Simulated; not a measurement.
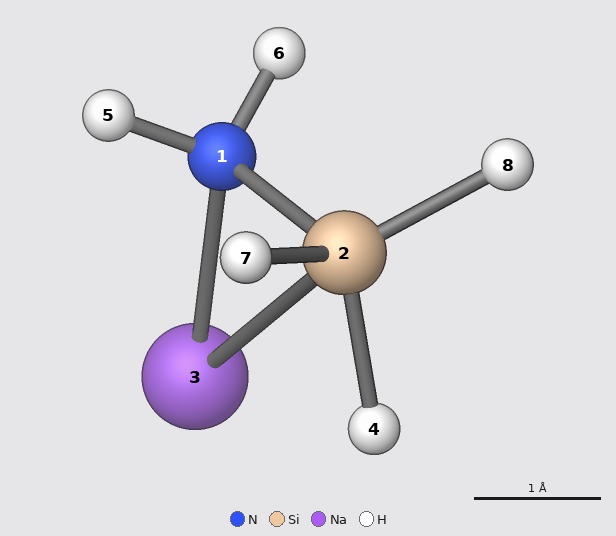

The view is orthographic, and the bar gives the scale. State: charge +1, singlet. The geometry was computed by an optimisation with PBE0-D4/def2-TZVP. No frequency run is at hand to confirm it as a minimum.

Give an XYZ file in the frame of the picture: x to the right, y up, z towards the viewer, origin at the mean of the atomic positions.

```xyz
8
H5NNaSi
N   -0.50   0.55  -0.55
Si   0.47  -0.21   0.73
Na  -0.71  -1.20  -2.12
H    0.71  -1.61   0.26
H   -1.40   0.87  -0.21
H   -0.04   1.37  -0.94
H   -0.31  -0.25   1.99
H    1.77   0.49   0.85
```

The PBE0-D4/def2-TZVP run behind this (8 atoms in its input) took 54 s of wall time on 2 threads of Arm Neoverse V1. The host was shared with other jobs. The program was a development build.
